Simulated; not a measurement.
# Charge states of H_i in C

An H interstitial, placed in a void with 10 neighbours (H_i) in C (Fd3̄m), in a supercell of 128 atoms. The energies are PBEsol results of an electronic-structure code. Formation energies are given with chemical potentials of the pure elements. Each straight piece belongs to one charge state, whose charge is the slope; dots mark the transition levels.

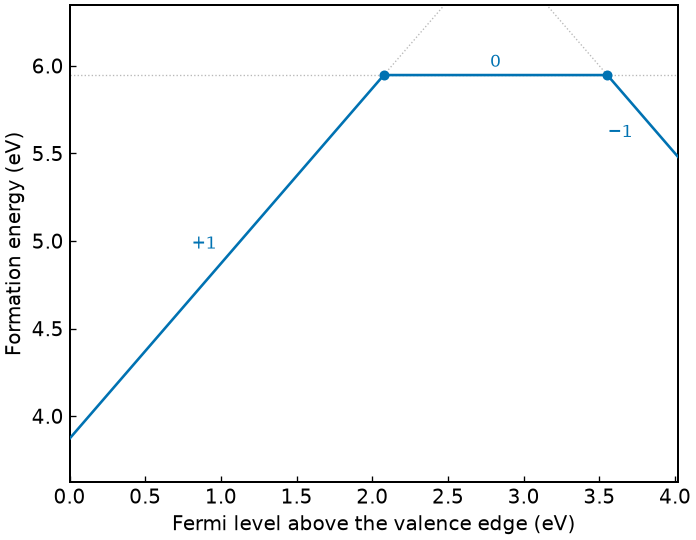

**Which charge state is the lowest with the Fermi level 3.2 eV above the valence edge, and what does the defect cost there?** 0, at 5.95 eV.

**Where is the level ε(0/−1)?** 3.55 eV above the valence edge, which is 0.47 eV below the conduction edge.

Charge states from +1 to −1 were run. Only this site was run; in some charge states another one may be lower. The corrections for finite cell size reach 0.42 eV. The gap of 4.02 eV is that of PBEsol, which is as a rule too small; with a hybrid functional levels can move by an eV or more too. The chemical potential of H is that of the pure element; where a compound with the host's elements holds it more firmly, the true limit is lower, which raises all these energies alike and leaves the levels alone.

Values given without a source come from calculations.

Wall times in the study that this comes from, which may hold more runs than are used here, all on 4 threads of Arm Neoverse V1, shared host:

| run | level | formula | atoms | charge | k-mesh | cutoff | runs | wall time |
| --- | --- | --- | --- | --- | --- | --- | --- | --- |
| cell relaxation | PBEsol | C | 2 | 0 | 13×13×13 | 420 eV | 1 | 1.3 s |
| DFPT phonons | PBEsol | C | 2 | 0 | 11×11×11 | 420 eV | 1 | 5.4 s |
| SCF | PBEsol | C | 2 | 0 | 13×13×13 | 420 eV | 1 | 0.29 s |
| SCF | PBEsol | C | 128 | 0 | 1×1×1 | 420 eV | 1 | 5.6 s |
| relaxation of atoms | PBEsol | HC128 | 129 | -1 | 1×1×1 | 420 eV | 1 | 1.9 min |
| relaxation of atoms | PBEsol, spin-polarised | HC128 | 129 | 0 | 1×1×1 | 420 eV | 1 | 3.3 min |
| relaxation of atoms | PBEsol | HC128 | 129 | +1 | 1×1×1 | 420 eV | 1 | 2.8 min |
| relaxation of atoms and bands | PBEsol | C | 2 | 0 | 4×4×4 | 420 eV | 1 | 0.62 s |
| SCF, from a saved state | PBEsol | HC128 | 129 | -1 | 2×2×2 | 420 eV | 1 | 2.1 min |
| SCF, from a saved state | PBEsol, spin-polarised | HC128 | 129 | 0 | 2×2×2 | 420 eV | 2 | 3.7 to 4.2 min each |
| SCF and fields at the nuclei, from a saved state | PBEsol, spin-polarised | HC128 | 129 | 0 | 2×2×2 | 420 eV | 1 | 3.8 min |
| SCF, from a saved state | PBEsol | HC128 | 129 | +1 | 2×2×2 | 420 eV | 1 | 2.2 min |
| SCF and bands | PBEsol | C | 2 | 0 | 8×8×8 | 420 eV | 1 | 0.64 s |
| place-levels (post-processing) | PBEsol | HC128 | 129 | 0 | – | – | 1 | 0.53 s |

Each time is that of one step. Some steps read the files of earlier runs, which need not all be listed here.
